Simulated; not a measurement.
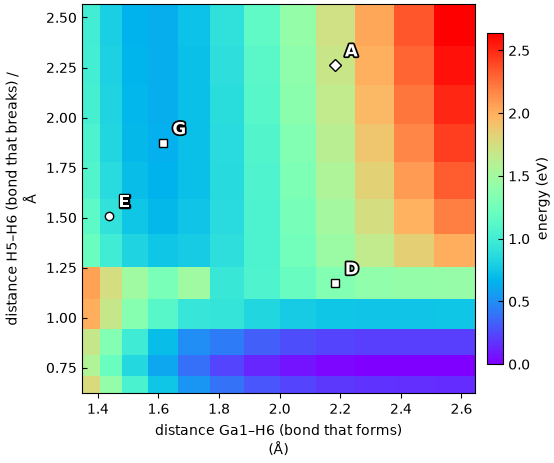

The reacting system FGaH₄ (fragments FGaH₂ + H₂ where the first distance is long, GaH₃ + FH where the second is long). 
- First axis: distance Ga1–H6 (bond that forms). Second axis: distance H5–H6 (bond that breaks).
- Relaxed at each point: all other coordinates.
- The scan uses a 12 × 12 grid.
- Points are written as (first, second).
- All energies are given in eV relative to the lowest grid point.
- Energies and slopes of some neighbouring points disagree (a jump in structure or state, or too coarse a mesh). The reference is spin-restricted, so regions where a bond is pulled apart into radicals lie too high.
- Theory: RKS PBE0-D4/def2-TZVP.

In the figure: one coloured cell a grid point, lettered points.

### Rank the lettered points by energy, lowest first.

G (0.64 eV), E (0.91 eV), D (1.33 eV), A (1.69 eV).

Cost: the run behind this (6 atoms in its input) needed 21 min (wall time) on one thread of Arm Neoverse V2. The host was shared with other jobs. The program was a development build.
